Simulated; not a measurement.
# Calculations on BH4SOCl

### Relaxation

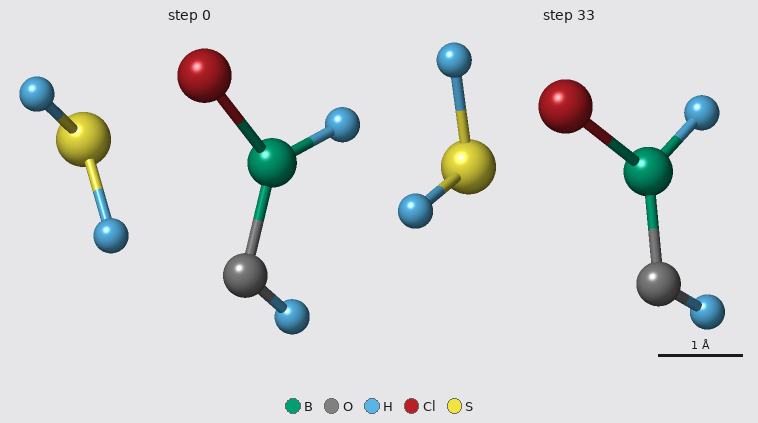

The structure of BH4SOCl before (left) and after (right) a relaxation, at one scale.

A ball-and-stick model, seen at a tilt.

The run was meant to prepare an end point of a later path (reaction) calculation, from a guessed geometry; whether the relaxed structure still is that end point isn't judged here.

Method: RKS LDA/6-31G*. Settings: no spin polarisation; force threshold 0.03 eV/Å; at most 50 steps.

What changed between the two?

Answer. Over 27 accepted moves (33 points after the start) the energy falls by 0.053 eV. The largest force component goes from 0.93 to 0.013 eV/Å. The line search rejected the trial steps at points 6, 10, 18, 24, 26, 32 of the run, counted from 0. The forces were under the threshold at step 27 (counted from 0), but the run went on from there. The atom that moves furthest after the best rigid fit is an H atom (1.05 Å). Largest moves by element: H 1.05 Å, Cl 0.43 Å, O 0.42 Å, S 0.35 Å, B 0.11 Å. Among the contacts that change: B–S 3.091 → 2.924 Å, B–O 1.380 → 1.347 Å, H–S 1.385 → 1.362 Å, B–Cl 1.757 → 1.772 Å.

Limits of the set-up: the start holds two separate molecules, 2.2 Å apart at their closest, whose relative position is a soft coordinate and is computed without a dispersion correction.

### Relaxation

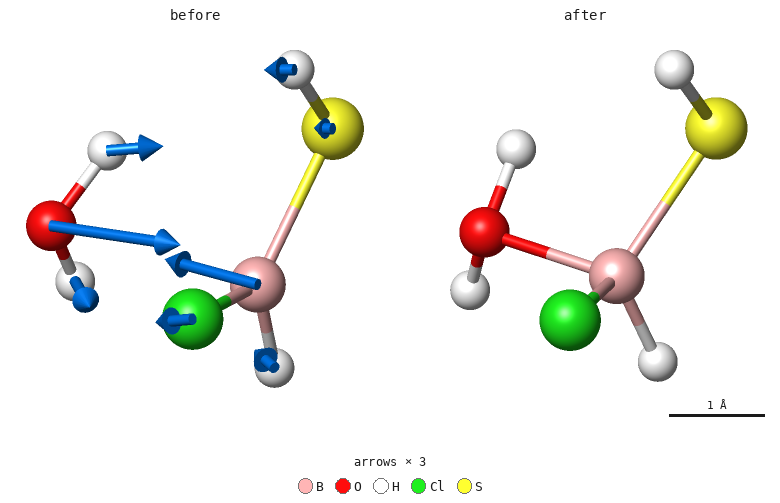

The structure of BH₄SOCl before (left) and after (right) a relaxation, at one scale. The blue arrows give the displacements, magnified 3 times.

The picture is a ball-and-stick view, seen from a free direction.

The run was meant to prepare an end point of a later path (reaction) calculation, from a guessed geometry; whether the relaxed structure still is that end point isn't judged here.

All numbers below come from RKS LDA/6-31G* in the program.

Input file:
```yaml
crystal:
  periodic: [false, false, false]
  atoms:
    - { symbol: B, position_ang: [0.235466, 0.603897, -0.178049] }
    - { symbol: O, position_ang: [-0.109092, -0.406161, 2.189139] }
    - { symbol: H, position_ang: [-1.062601, -0.53624, 2.010972] }
    - { symbol: Cl, position_ang: [1.629378, -0.319391, -0.678674] }
    - { symbol: H, position_ang: [-0.874152, 0.22882, -0.45458] }
    - { symbol: S, position_ang: [0.384848, 2.332783, 0.488074] }
    - { symbol: H, position_ang: [1.747845, 2.331123, 0.596138] }
    - { symbol: H, position_ang: [-0.046193, 0.572968, 2.35288] }
basis:
  gaussian: { orbitals: "6-31G*" }
hamiltonian:
  xc: lda
relax:
  f_tol: 0.03
  max_steps: 50
output:
  orbitals: {}
```

Run as
```bash
dft run input.yaml --threads 1 --pin off --max-ram 2048MiB --backend cpu --events-out ev --progress --plain --runs-dir out
```

Question: Describe what moved and what it gained.

Answer: Over 8 accepted moves (10 points after the start) the energy falls by 48.0 kJ/mol. Largest force component: 0.9 eV/Å at the start, 0.022 eV/Å at the end. The line search rejected the trial steps at points 4, 9 of the run, counted from 0. The atom that moves furthest after the best rigid fit is O2 (0.54 Å). Largest moves by element: O 0.54 Å, B 0.41 Å, H 0.28 Å, Cl 0.19 Å, S 0.08 Å. Some distances before and after: B1–O2 2.597 → 1.654 Å, B1–Cl4 1.745 → 1.799 Å, B1–S6 1.859 → 1.884 Å, O2–H8 0.995 → 1.003 Å. New bonds form, among them: B1–O2 (2.60 → 1.65 Å). Bond angles that change, for instance: H5–B1–S6 116.5° → 111.2°, H3–O2–H8 102.9° → 108.1°, Cl4–B1–H5 120.4° → 115.3°. The run took 22 s on 1 thread of Arm Neoverse V1, on a shared host, peak memory 0.14 GiB.

Limits of the set-up: the start holds two separate molecules, 2.5 Å apart at their closest, whose relative position is a soft coordinate and is computed without a dispersion correction.

### Path

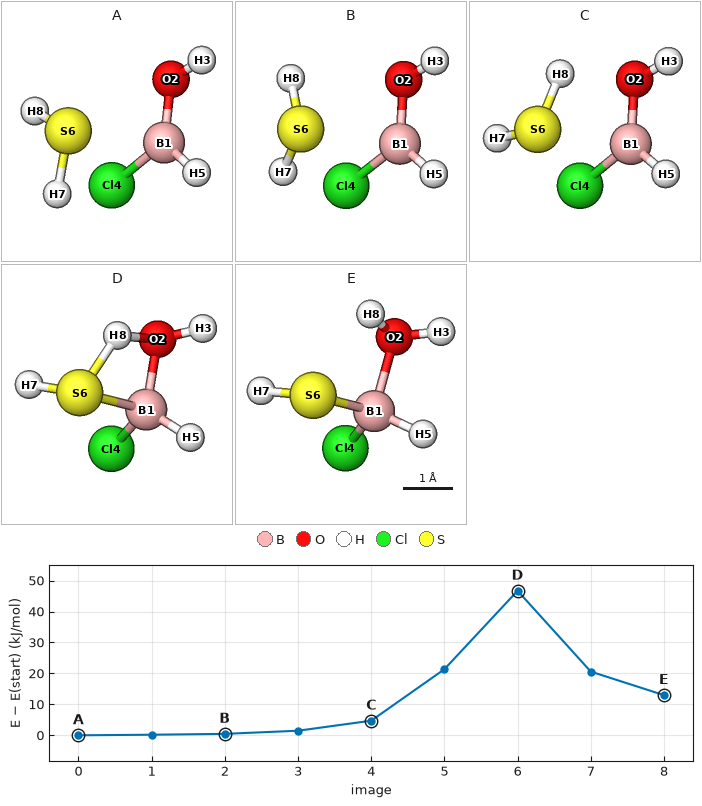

NEB run on BH$_{4}$SOCl, made up at the start of BH2OCl and H₂S. Images are numbered from 0 (start) to 8 (end). Frames A to E are images 0, 2, 4, 6, 8. The picture is a ball-and-stick view, seen at a tilt.

These are results of RKS LDA/6-31G*, not measurements. Run with 7 movable images; climbing image; force threshold 0.05 eV/Å; iteration limit 60; starting path through a guess of the saddle point.

What happens along the path, and what is the barrier?

Answer. Breaking: S6–H8 (1.36 → 1.55 at the top → 2.32 Å). Forming: B1–S6 (2.92 → 2.05 at the top → 1.88 Å), O2–H8 (3.18 → 1.38 at the top → 1.00 Å). Forward barrier 46.7 kJ/mol, backward barrier 33.7 kJ/mol, with image 6 at the top; the reaction energy is +13.0 kJ/mol. The band converged in 21 iterations, with a climbing image at the top.

Limits of the set-up: the start holds two separate molecules, 2.9 Å apart at their closest, whose relative position is a soft coordinate and is computed without a dispersion correction.

Cost: 3.6 min on 1 thread of Arm Neoverse V1, with other jobs on the host, peak memory 0.11 GiB.
